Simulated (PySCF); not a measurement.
```xyz
16

C     2.1627    0.5578   -0.8632
O     1.2583   -0.4810   -0.6497
C     0.5757   -0.3893    0.5660
C    -0.4556   -1.4956    0.6209
C    -1.4499   -1.4284   -0.5412
C    -2.2538   -0.2121   -0.5261
N    -2.8704    0.7668   -0.4892
H     2.6282    0.4051   -1.8468
H     2.9617    0.5751   -0.0960
H     1.6639    1.5465   -0.8583
H     0.0793    0.5994    0.6613
H     1.2755   -0.4819    1.4220
H    -0.9872   -1.4493    1.5839
H     0.0583   -2.4684    0.5744
H    -0.8953   -1.4607   -1.4917
H    -2.1302   -2.2936   -0.5252
```

Geometry: PBE0-D3(BJ)/def2-SVP.

Method: WP04/pcSseg-1, SCF density, in a chloroform solvent model, non-relativistic in PySCF.

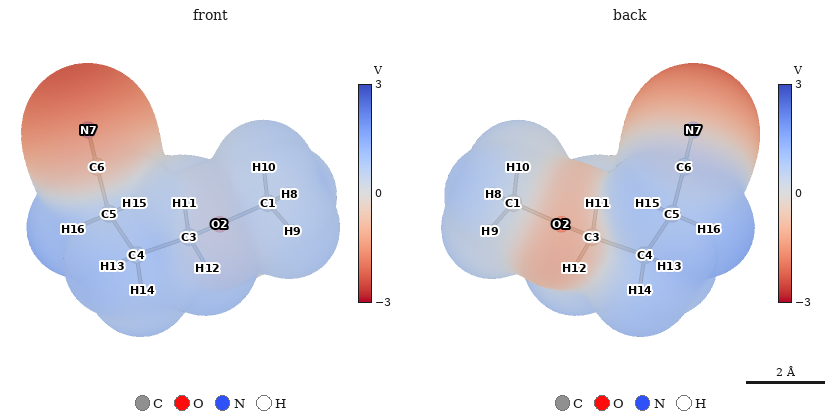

C5H9NO (SMILES COCCCC#N). The molecular electrostatic potential painted on the density surface at 0.002 e/bohr³, seen from the front and from behind; red is negative and blue positive.

Q: Describe the electrostatic potential map.

A: The most negative region (about −2.3 V) lies over N7, the most positive (about +1.4 V) over H16. N7 is a likely acceptor of a hydrogen bond.

Q: How polar is the molecule by this calculation?

A: Its dipole moment is 4.32 D.

The WP04/pcSseg-1 NMR shielding run behind this (16 atoms in its input) took 73 s of wall time on one thread of Intel Xeon at 2.5 GHz, with a peak memory of 1 GiB. The host was shared with other jobs.
